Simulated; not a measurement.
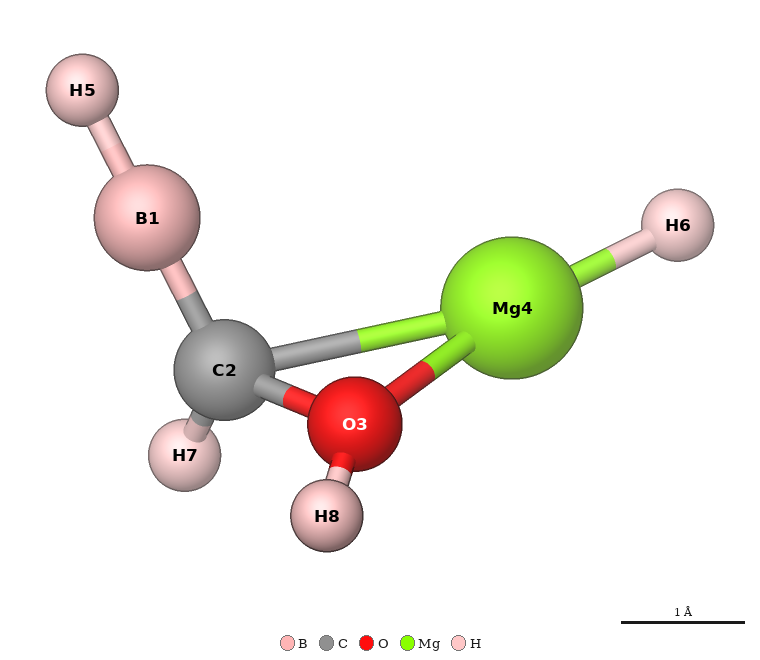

Orthographic view. Distant atoms are faded towards the background colour. Charge +1, singlet. The geometry was computed by an optimisation with PBE0-D4/def2-TZVP. No frequency run is at hand to confirm it as a minimum.

Write a Z-matrix (Å, degrees) in the order of the atom numbers, with these reference atoms: 2 to 1; 3 to 2, 1; 4 to 3, 2, 1; 5 to 1, 3, 2; 6 to 4, 3, 2; 7 to 2, 1, 3; 8 to 3, 2, 7.

```
B  
C    1   1.406
O    2   1.421   1   123.5
Mg   3   1.994   2    89.3   1   -85.7
H    1   1.173   3   153.8   2  -175.9
H    4   1.663   3   164.7   2   172.4
H    2   1.091   1   120.6   3   179.2
H    3   0.966   2   113.7   7   -66.4
```

Cost: the PBE0-D4/def2-TZVP run behind this (8 atoms in its input) took 13 s (wall time) on 2 threads of Intel Xeon 6975P-C. The host was shared, and the program was a development build.
